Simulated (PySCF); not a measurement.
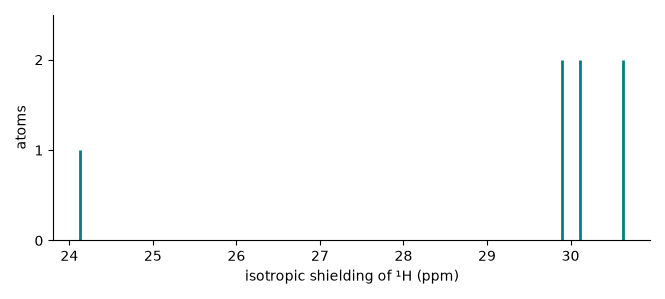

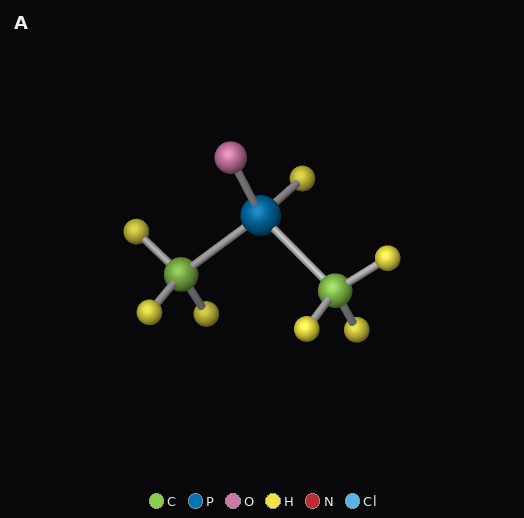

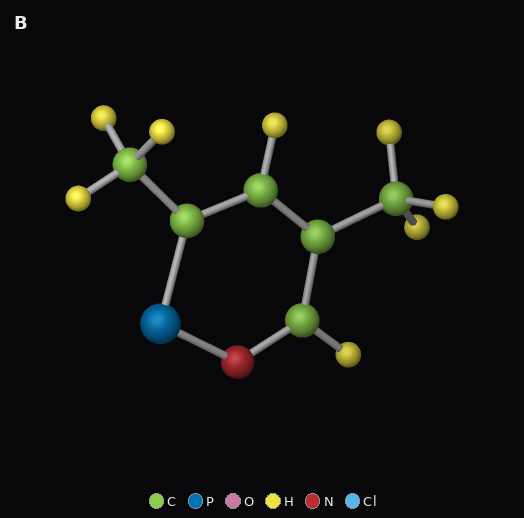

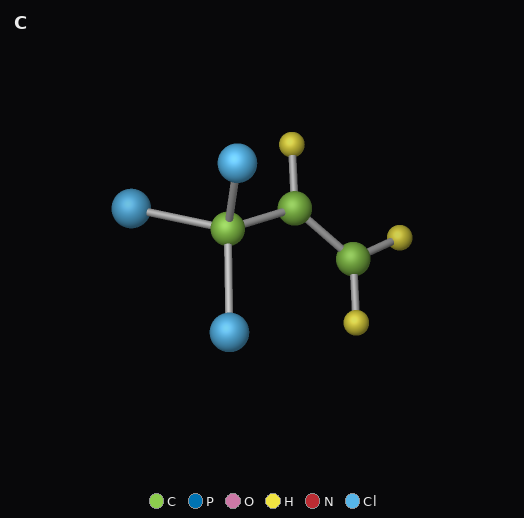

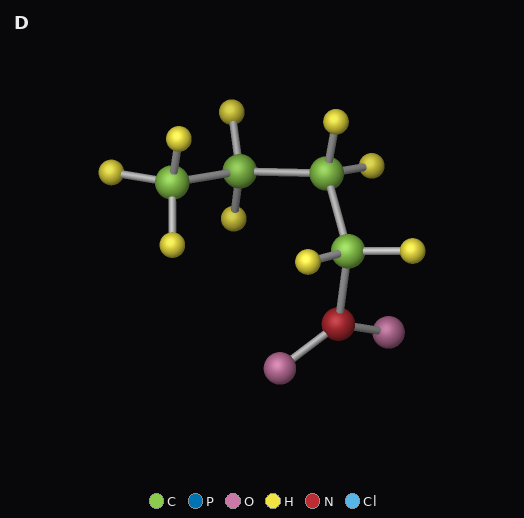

The sticks are computed shieldings of one of the molecules, for one fixed geometry (PBE0-D3(BJ)/def2-SVP) without averaging over rotations. Low shielding means a high chemical shift. Method: GIAO PBE0/cc-pVDZ NMR shielding, non-relativistic, gas phase (PySCF 2.14.0).

> Match the spectrum to a structure.

A, `C[PH](C)=O`. Its 7 H atoms give lines at 24.13, 29.90 (2 atoms), 30.11 (2 atoms), 30.63 (2 atoms) ppm.

Timing: 4 timed runs behind this (PBE0/cc-pVDZ NMR shielding; inputs of 9 to 16 atoms) took 4.7 to 24 s of wall time each, on one thread of various Arm Neoverse processors. The hosts were shared with other jobs, which can slow a run.
